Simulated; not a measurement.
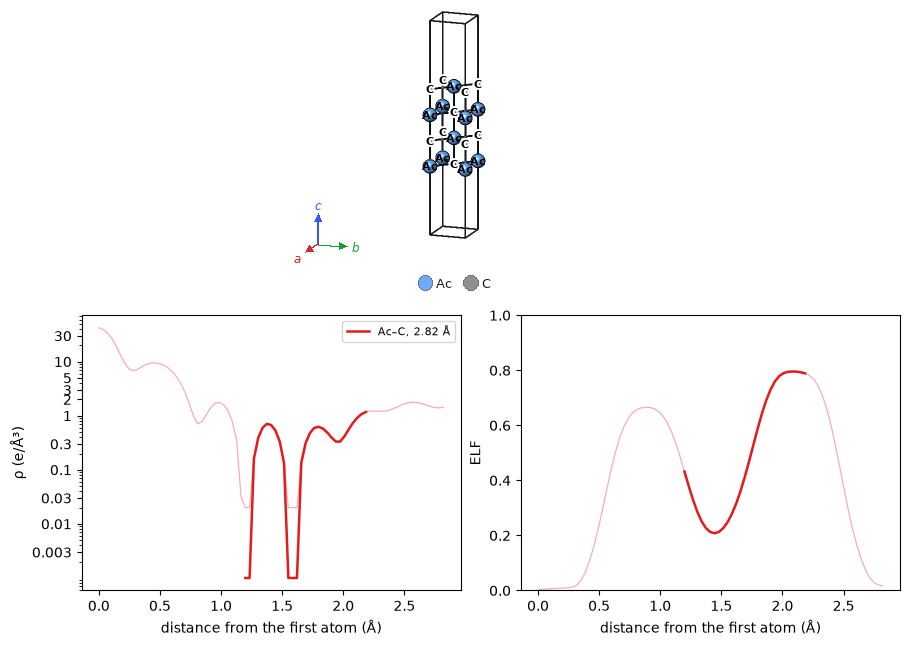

Figure. AcC (slab). Valence electron density and electron localisation function along straight lines between neighbouring atoms. Thin, pale parts lie inside the atomic spheres. The structure is drawn too.

Built by placing these elements on a known structure type; not relaxed (largest force 0.5 eV/Å).

Computed with DFT PBE, scalar-relativistic, plane waves, PAW.

In a PAW calculation such maps are meaningful between the atoms, not at the nuclei.

### What can be read from the curves?

Ac–C (2.82 Å): ρ is about 0.67 e/Å³ halfway; the ELF peaks at about 0.80 in the valence shell of C, 0.7 Å from its nucleus, and drops to about 0.20 between the two atoms; no shared electron pair shows on this line.

Cost: the PBE single point behind this (8 atoms in its input) took 42 s of wall time on 2 threads of Arm Neoverse V2, with a peak memory of 1.4 GiB. The host was shared with other jobs. The program was a development build.
